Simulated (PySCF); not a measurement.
# Geometry relaxation of CH₆PSi (charge −1) (part 1 of 2)

System: CH₆PSi, charge −1.
Method: HF/ccECP-cc-pVDZ, RHF, dispersion D4, core potentials ccecp (PySCF 2.14.0).

The run did not end well. The atoms were displaced at random from an optimised geometry. Figures and captions count atoms from 1; the log counts them from 0 in places.

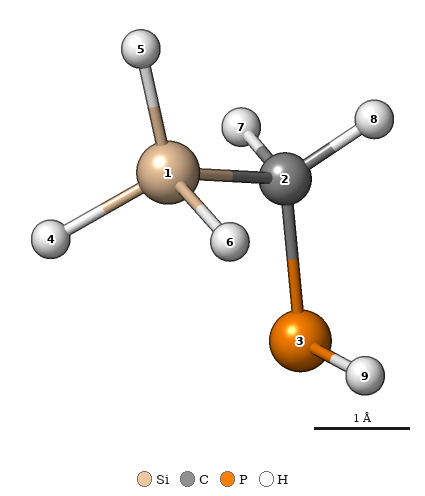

Figure 1. The structure as given in the input (ball-and-stick view, seen at an oblique angle; atoms are numbered from 1 in the order of the input).

## Input (input.py)
```python
from pyscf import gto, scf
from pyscf.geomopt.geometric_solver import kernel as optimise

molecule = gto.M(
    atom='''
Si      -0.823649       0.223339      -0.680265
C        0.875918      -0.093136      -0.008135
P        0.758627      -1.153651       1.451190
H       -1.648909      -0.954922      -0.816916
H       -0.860324       0.967218      -1.886466
H       -1.610921       1.181369       0.360831
H        1.444358      -0.762502      -0.771289
H        1.614370       0.764225       0.011807
H        0.190543      -0.087481       2.207940
''',
    basis='ccecp-cc-pvdz',
    spin=0,
    verbose=3,
    max_memory=1860,
    ecp='ccecp',
    charge=-1,
)

hf = scf.RHF(molecule)
hf = hf.density_fit(auxbasis='aug-cc-pvtz-jkfit')
hf.disp = 'd4'
converged, mol_eq = optimise(hf, maxsteps=100)
print('converged:', converged)
print(mol_eq.tostring())

hf.reset(mol_eq)
molecule = mol_eq
hf.kernel()
e_final = hf.e_tot
print('E = %.10f Eh' % e_final)
```

Launch command:
```bash
OMP_NUM_THREADS=1 python input.py
```

## Log
```
#|     Arguments passed to driver run_optimizer():      |#
customengine              <pyscf.geomopt.geometric_solver.PySCFEngine object>
maxiter                   100
----------------------------------------------------------
Custom engine selected.
Bonds will be generated from interatomic distances less than 1.20 times sum of covalent radii
27 internal coordinates being used (instead of 27 Cartesians)
Internal coordinate system (atoms numbered from 1):
Distance 1-2
Distance 1-4
Distance 1-5
Distance 1-6
Distance 2-3
Distance 2-7
Distance 2-8
Distance 3-9
Angle 2-1-4
Angle 2-1-5
Angle 2-1-6
Angle 4-1-5
Angle 4-1-6
Angle 5-1-6
Angle 1-2-7
Angle 1-2-8
Angle 3-2-7
Angle 3-2-8
Angle 7-2-8
Angle 2-3-9
Out-of-Plane 2-1-3-8
Dihedral 4-1-2-3
Dihedral 4-1-2-7
Dihedral 4-1-2-8
Dihedral 5-1-2-3
Dihedral 5-1-2-7
Dihedral 5-1-2-8
Dihedral 6-1-2-3
Dihedral 6-1-2-7
Dihedral 6-1-2-8
Dihedral 1-2-3-9
Dihedral 7-2-3-9
Dihedral 8-2-3-9
Translation-X 1-9
Translation-Y 1-9
Translation-Z 1-9
Rotation-A 1-9
Rotation-B 1-9
Rotation-C 1-9
<class 'geometric.internal.Distance'> : 8
<class 'geometric.internal.Angle'> : 12
<class 'geometric.internal.OutOfPlane'> : 1
<class 'geometric.internal.Dihedral'> : 12
<class 'geometric.internal.TranslationX'> : 1
<class 'geometric.internal.TranslationY'> : 1
<class 'geometric.internal.TranslationZ'> : 1
<class 'geometric.internal.RotationA'> : 1
<class 'geometric.internal.RotationB'> : 1
<class 'geometric.internal.RotationC'> : 1
> ===== Optimization Info: ====
> Job type: Energy minimization
> Maximum number of optimization cycles: 100
> Initial / maximum trust radius (Angstrom): 0.100 / 0.300
> Convergence Criteria:
> Will converge when all 5 criteria are reached:
>  |Delta-E| < 1.00e-06
>  RMS-Grad  < 3.00e-04
>  Max-Grad  < 4.50e-04
>  RMS-Disp  < 1.20e-03
>  Max-Disp  < 1.80e-03
> === End Optimization Info ===

Geometry optimization cycle 1
Cartesian coordinates (Angstrom)
 Atom        New coordinates             dX        dY        dZ
  Si  -0.823649   0.223339  -0.680265    0.000000  0.000000  0.000000
   C   0.875918  -0.093136  -0.008135    0.000000  0.000000  0.000000
   P   0.758627  -1.153651   1.451190    0.000000  0.000000  0.000000
   H  -1.648909  -0.954922  -0.816916    0.000000  0.000000  0.000000
   H  -0.860324   0.967218  -1.886466    0.000000  0.000000  0.000000
   H  -1.610921   1.181369   0.360831    0.000000  0.000000  0.000000
   H   1.444358  -0.762502  -0.771289    0.000000  0.000000  0.000000
   H   1.614370   0.764225   0.011807   -0.000000  0.000000  0.000000
   H   0.190543  -0.087481   2.207940    0.000000  0.000000 -0.000000

WARN: Mole.unit (angstrom) is changed to Bohr

converged SCF energy = -19.0838856020877
--------------- DFRHF_Scanner gradients ---------------
         x                y                z
0 Si     0.0049819567    -0.0231412455    -0.0614711559
1 C    -0.0515650977     0.0022660148     0.0637830415
2 P     0.0022334873     0.0175702025    -0.0357687654
3 H     0.0059917019     0.0132649504     0.0062173720
4 H     0.0031285947    -0.0176204153     0.0345340943
5 H    -0.0135691538     0.0181574727     0.0213222907
6 H     0.0225100409    -0.0158825000    -0.0138368728
7 H     0.0221787741     0.0052971356    -0.0040015268
8 H     0.0041096959     0.0000883850    -0.0107784776
----------------------------------------------
cycle 1: E = -19.0838856021  dE = -19.0839  norm(grad) = 0.130445
Step    0 : Gradient = 4.348e-02/8.205e-02 (rms/max) Energy = -19.0838856021
Hessian Eigenvalues: 2.30000e-02 2.30000e-02 4.52058e-02 ... 2.55033e-01 2.75391e-01 3.02891e-01

Geometry optimization cycle 2
Cartesian coordinates (Angstrom)
 Atom        New coordinates             dX        dY        dZ
  Si  -0.827718   0.247046  -0.697364   -0.004069  0.023707 -0.017099
   C   0.865114  -0.099500  -0.013307   -0.010804 -0.006364 -0.005172
   P   0.829096  -1.162746   1.529480    0.070469 -0.009095  0.078290
   H  -1.663220  -0.951148  -0.852852   -0.014311  0.003774 -0.035936
   H  -0.856046   1.005793  -1.964738    0.004278  0.038575 -0.078272
   H  -1.602298   1.179808   0.276693    0.008623 -0.001561 -0.084138
   H   1.379221  -0.747975  -0.776110   -0.065137  0.014527 -0.004821
   H   1.555765   0.768168  -0.014326   -0.058605  0.003943 -0.026133
   H   0.260099  -0.154987   2.381221    0.069556 -0.067506  0.173281
converged SCF energy = -19.0992011967804
--------------- DFRHF_Scanner gradients ---------------
         x                y                z
0 Si     0.0062658590    -0.0175015977    -0.0343683738
1 C    -0.0260681216     0.0062146158     0.0308585045
2 P     0.0016220063     0.0066841033    -0.0129018645
3 H     0.0017145185     0.0059809965     0.0048118370
4 H     0.0005530531    -0.0039965301     0.0129342884
5 H    -0.0068339564     0.0100616079     0.0114050191
6 H     0.0101495392    -0.0039938173    -0.0073962144
7 H     0.0111611719    -0.0019087764    -0.0047124296
8 H     0.0014359300    -0.0015406020    -0.0006307668
----------------------------------------------
cycle 2: E = -19.0992011968  dE = -0.0153156  norm(grad) = 0.065294
Step    1 : Displace = 9.223e-02/1.985e-01 (rms/max) Trust = 1.000e-01 (=) Grad = 2.176e-02/4.087e-02 (rms/max) E (change) = -19.0992011968 (-1.532e-02) Quality = 0.940
Hessian Eigenvalues: 2.29972e-02 2.30053e-02 4.25775e-02 ... 2.69870e-01 2.82087e-01 3.05486e-01

Geometry optimization cycle 3
Cartesian coordinates (Angstrom)
 Atom        New coordinates             dX        dY        dZ
  Si  -0.786574   0.252007  -0.603957    0.041144  0.004962  0.093407
   C   0.962176  -0.107720  -0.080107    0.097063 -0.008220 -0.066800
   P   0.673891  -1.151151   1.502476   -0.155205  0.011595 -0.027004
   H  -1.593935  -0.989876  -0.781279    0.069285 -0.038728  0.071573
   H  -0.909974   1.026769  -1.908562   -0.053928  0.020976  0.056176
   H  -1.510531   1.099433   0.362232    0.091767 -0.080375  0.085540
   H   1.419581  -0.755307  -0.830046    0.040360 -0.007333 -0.053936
   H   1.605244   0.776154  -0.039156    0.049479  0.007987 -0.024830
   H   0.080135  -0.065850   2.247094   -0.179964  0.089137 -0.134126
converged SCF energy = -19.103037999959
--------------- DFRHF_Scanner gradients ---------------
         x                y                z
0 Si    -0.0008499082     0.0046010323     0.0024528139
1 C     0.0068996585     0.0007107657     0.0040118409
2 P    -0.0058549498    -0.0008560652    -0.0072831470
3 H    -0.0015270910    -0.0024836030     0.0047931601
4 H     0.0012605734    -0.0007915136     0.0021444712
5 H     0.0020776265    -0.0045775902    -0.0039105739
6 H    -0.0003839530     0.0056682349     0.0026652425
7 H    -0.0003303281    -0.0032482005    -0.0056377469
8 H    -0.0012916283     0.0009769397     0.0007639394
----------------------------------------------
cycle 3: E = -19.103038  dE = -0.0038368  norm(grad) = 0.0185487
Step    2 : Displace = 1.314e-01/2.384e-01 (rms/max) Trust = 1.414e-01 (+) Grad = 6.183e-03/9.384e-03 (rms/max) E (change) = -19.1030380000 (-3.837e-03) Quality = 0.564
Hessian Eigenvalues: 2.25817e-02 2.30621e-02 4.50470e-02 ... 2.62779e-01 3.03193e-01 3.40259e-01

Geometry optimization cycle 4
Cartesian coordinates (Angstrom)
 Atom        New coordinates             dX        dY        dZ
  Si  -0.834907   0.273590  -0.640264   -0.048333  0.021583 -0.036307
   C   0.878741  -0.145745  -0.031379   -0.083435 -0.038025  0.048728
   P   0.878772  -1.169663   1.606313    0.204881 -0.018512  0.103837
   H  -1.642724  -0.944335  -0.950254   -0.048788  0.045541 -0.168975
   H  -0.846703   1.057884  -1.961001    0.063271  0.031115 -0.052439
   H  -1.606675   1.125294   0.268811   -0.096144  0.025861 -0.093421
   H   1.325872  -0.790404  -0.786744   -0.093709 -0.035097  0.043302
   H   1.486244   0.763149   0.001841   -0.119001 -0.013005  0.040997
   H   0.301393  -0.085312   2.361373    0.221258 -0.019462  0.114279
converged SCF energy = -19.1039281945016
--------------- DFRHF_Scanner gradients ---------------
         x                y                z
0 Si    -0.0057508141     0.0074483843     0.0094003173
1 C     0.0025487055     0.0007083247    -0.0022553199
2 P     0.0044024459    -0.0060374554     0.0030080306
3 H     0.0002021735    -0.0007965925    -0.0009556679
4 H    -0.0004753760     0.0016273892    -0.0044923106
5 H     0.0051375528    -0.0050734555    -0.0074697327
6 H    -0.0033989951     0.0031568786     0.0058978990
7 H    -0.0029770784    -0.0022565635    -0.0007300642
8 H     0.0003113860     0.0012230901    -0.0024031516
----------------------------------------------
cycle 4: E = -19.1039281945  dE = -0.000890195  norm(grad) = 0.021555
Step    3 : Displace = 1.554e-01/2.446e-01 (rms/max) Trust = 1.414e-01 (=) Grad = 7.185e-03/1.330e-02 (rms/max) E (change) = -19.1039281945 (-8.902e-04) Quality = 0.258
Hessian Eigenvalues: 2.17542e-02 2.30569e-02 4.44747e-02 ... 2.70093e-01 3.01767e-01 4.44954e-01

Geometry optimization cycle 5
Cartesian coordinates (Angstrom)
 Atom        New coordinates             dX        dY        dZ
  Si  -0.818229   0.253242  -0.638092    0.016679 -0.020348  0.002172
   C   0.907876  -0.145884  -0.061568    0.029135 -0.000139 -0.030189
   P   0.807914  -1.134811   1.585852   -0.070858  0.034852 -0.020462
   H  -1.629883  -0.958635  -0.936394    0.012840 -0.014300  0.013860
   H  -0.869060   1.059276  -1.931111   -0.022357  0.001391  0.029890
   H  -1.585244   1.108091   0.338286    0.021431 -0.017203  0.069474
   H   1.371888  -0.801571  -0.819687    0.046016 -0.011167 -0.032943
   H   1.529638   0.760885  -0.012573    0.043395 -0.002264 -0.014414
   H   0.225113  -0.056134   2.343985   -0.076280  0.029178 -0.017388
converged SCF energy = -19.1052171574129
--------------- DFRHF_Scanner gradients ---------------
         x                y                z
0 Si     0.0014370986    -0.0030775163    -0.0030493102
1 C    -0.0021644106    -0.0006590847     0.0025928690
2 P     0.0006126125     0.0012388761    -0.0000426521
3 H    -0.0000233924     0.0004120568    -0.0000973193
4 H     0.0002154729    -0.0001110477    -0.0007412347
5 H    -0.0026305101     0.0032994500     0.0029550698
6 H     0.0017150530    -0.0015581483    -0.0033484527
7 H     0.0009269207     0.0012081629     0.0004211186
8 H    -0.0000888445    -0.0007527488     0.0013099117
----------------------------------------------
cycle 5: E = -19.1052171574  dE = -0.00128896  norm(grad) = 0.00912595
Step    4 : Displace = 5.677e-02/8.094e-02 (rms/max) Trust = 1.414e-01 (=) Grad = 3.042e-03/5.152e-03 (rms/max) E (change) = -19.1052171574 (-1.289e-03) Quality = 0.877
Hessian Eigenvalues: 2.12214e-02 2.30553e-02 4.44325e-02 ... 2.94135e-01 3.03635e-01 3.60513e-01

Geometry optimization cycle 6
Cartesian coordinates (Angstrom)
 Atom        New coordinates             dX        dY        dZ
  Si  -0.809743   0.248378  -0.628716    0.008485 -0.004864  0.009376
   C   0.920754  -0.146412  -0.070817    0.012878 -0.000528 -0.009248
   P   0.771432  -1.128612   1.577247   -0.036482  0.006199 -0.008605
   H  -1.618478  -0.965849  -0.927340    0.011405 -0.007215  0.009054
   H  -0.886063   1.072666  -1.908539   -0.017003  0.013391  0.022572
   H  -1.558761   1.077409   0.360815    0.026483 -0.030682  0.022530
   H   1.383314  -0.804461  -0.819058    0.011426 -0.002890  0.000630
   H   1.544434   0.756090  -0.016000    0.014795 -0.004796 -0.003427
   H   0.193125  -0.024749   2.301104   -0.031988  0.031386 -0.042882
converged SCF energy = -19.1054558899682
--------------- DFRHF_Scanner gradients ---------------
         x                y                z
0 Si     0.0003875801    -0.0005237707    -0.0005870251
1 C     0.0000649378    -0.0007941591     0.0007861221
2 P    -0.0001579930     0.0000623189    -0.0003282203
3 H    -0.0003599004     0.0001761699     0.0005377732
4 H     0.0001362075    -0.0001821515     0.0000381719
5 H    -0.0001180406     0.0002719289     0.0001635260
6 H     0.0001976866     0.0006126655    -0.0007215464
7 H     0.0000958806     0.0003240356    -0.0000044863
8 H    -0.0002463587     0.0000529625     0.0001156847
----------------------------------------------
cycle 6: E = -19.10545589  dE = -0.000238733  norm(grad) = 0.00197544
Step    5 : Displace = 3.249e-02/6.132e-02 (rms/max) Trust = 2.000e-01 (+) Grad = 6.585e-04/1.119e-03 (rms/max) E (change) = -19.1054558900 (-2.387e-04) Quality = 1.037
Hessian Eigenvalues: 1.86694e-02 2.30291e-02 4.44409e-02 ... 2.93546e-01 3.04093e-01 4.08838e-01

Geometry optimization cycle 7
Cartesian coordinates (Angstrom)
 Atom        New coordinates             dX        dY        dZ
  Si  -0.811443   0.249776  -0.629030   -0.001700  0.001397 -0.000314
   C   0.918240  -0.148195  -0.070988   -0.002514 -0.001783 -0.000171
   P   0.770422  -1.125914   1.580838   -0.001010  0.002698  0.003592
   H  -1.612634  -0.966507  -0.941698    0.005844 -0.000658 -0.014358
   H  -0.887573   1.081611  -1.904616   -0.001510  0.008945  0.003923
   H  -1.564432   1.069050   0.362486   -0.005671 -0.008359  0.001671
   H   1.378174  -0.812061  -0.814507   -0.005141 -0.007600  0.004550
   H   1.544379   0.751793  -0.017139   -0.000054 -0.004296 -0.001139
   H   0.204881  -0.015094   2.303349    0.011756  0.009655  0.002246
converged SCF energy = -19.1054953494554
--------------- DFRHF_Scanner gradients ---------------
         x                y                z
0 Si     0.0000051974     0.0001937887     0.0001829489
1 C     0.0002750319    -0.0005988151     0.0000010067
2 P     0.0000447129    -0.0001130397    -0.0000257409
3 H    -0.0001939166     0.0000400885     0.0002953799
4 H     0.0000450046    -0.0001565323    -0.0001285007
5 H     0.0002182084    -0.0000222633    -0.0002679017
6 H    -0.0000213576     0.0005582680    -0.0001149979
7 H    -0.0002477884     0.0000808007     0.0001596013
8 H    -0.0001250925     0.0000177045    -0.0001017956
----------------------------------------------
cycle 7: E = -19.1054953495  dE = -3.94595e-05  norm(grad) = 0.00112034
Step    6 : Displace = 9.659e-03/1.577e-02 (rms/max) Trust = 2.828e-01 (+) Grad = 3.734e-04/6.590e-04 (rms/max) E (change) = -19.1054953495 (-3.946e-05) Quality = 1.586
Hessian Eigenvalues: 6.25487e-03 2.29584e-02 4.51633e-02 ... 2.97909e-01 3.12642e-01 4.61848e-01

Geometry optimization cycle 8
Cartesian coordinates (Angstrom)
 Atom        New coordinates             dX        dY        dZ
  Si  -0.813927   0.250242  -0.630308   -0.002484  0.000467 -0.001278
   C   0.914793  -0.151875  -0.072760   -0.003447 -0.003680 -0.001772
   P   0.759597  -1.115975   1.587564   -0.010825  0.009939  0.006725
   H  -1.597908  -0.968904  -0.976081    0.014726 -0.002397 -0.034383
   H  -0.892232   1.105106  -1.890763   -0.004659  0.023494  0.013853
   H  -1.577716   1.043702   0.371969   -0.013283 -0.025348  0.009483
   H   1.368142  -0.831022  -0.805901   -0.010031 -0.018961  0.008606
   H   1.550824   0.740686  -0.023036    0.006445 -0.011108 -0.005897
   H   0.228439   0.012501   2.308012    0.023558  0.027595  0.004663
converged SCF energy = -19.1055436932647
--------------- DFRHF_Scanner gradients ---------------
         x                y                z
0 Si    -0.0002758553     0.0005436319     0.0004938384
1 C     0.0001246297    -0.0002229130    -0.0008746132
2 P     0.0001507275    -0.0000877814     0.0002033643
3 H     0.0000776634    -0.0000603234    -0.0000470916
4 H    -0.0000895431    -0.0001316720    -0.0000978613
5 H     0.0004081091    -0.0001229601    -0.0003363958
6 H    -0.0001041518     0.0001451362     0.0003996868
7 H    -0.0003353214    -0.0000335017     0.0004460092
8 H     0.0000437419    -0.0000296164    -0.0001869369
----------------------------------------------
cycle 8: E = -19.1055436933  dE = -4.83438e-05  norm(grad) = 0.00154952
Step    7 : Displace = 2.460e-02/3.789e-02 (rms/max) Trust = 3.000e-01 (+) Grad = 5.165e-04/9.111e-04 (rms/max) E (change) = -19.1055436933 (-4.834e-05) Quality = 1.213
Hessian Eigenvalues: 4.59566e-03 2.30039e-02 4.49248e-02 ... 2.97404e-01 3.10167e-01 4.85381e-01

Geometry optimization cycle 9
Cartesian coordinates (Angstrom)
 Atom        New coordinates             dX        dY        dZ
  Si  -0.814510   0.249834  -0.630704   -0.000583 -0.000409 -0.000396
   C   0.914129  -0.152550  -0.072686   -0.000664 -0.000674  0.000074
   P   0.754762  -1.112067   1.589862   -0.004836  0.003908  0.002299
   H  -1.593093  -0.969571  -0.987778    0.004815 -0.000666 -0.011697
   H  -0.892023   1.113867  -1.884912    0.000209  0.008762  0.005850
   H  -1.584945   1.033589   0.375177   -0.007229 -0.010112  0.003208
   H   1.363782  -0.837221  -0.803514   -0.004360 -0.006199  0.002388
   H   1.555453   0.736512  -0.027765    0.004628 -0.004173 -0.004729
   H   0.236459   0.022066   2.311016    0.008020  0.009564  0.003004
converged SCF energy = -19.105553960975
```

The PySCF run behind this (9 atoms in its input) was stopped at its time limit after 5.1 min of wall time on one thread of Intel Xeon at 2.5 GHz (Skylake/Cascade Lake). The host was shared with other jobs.
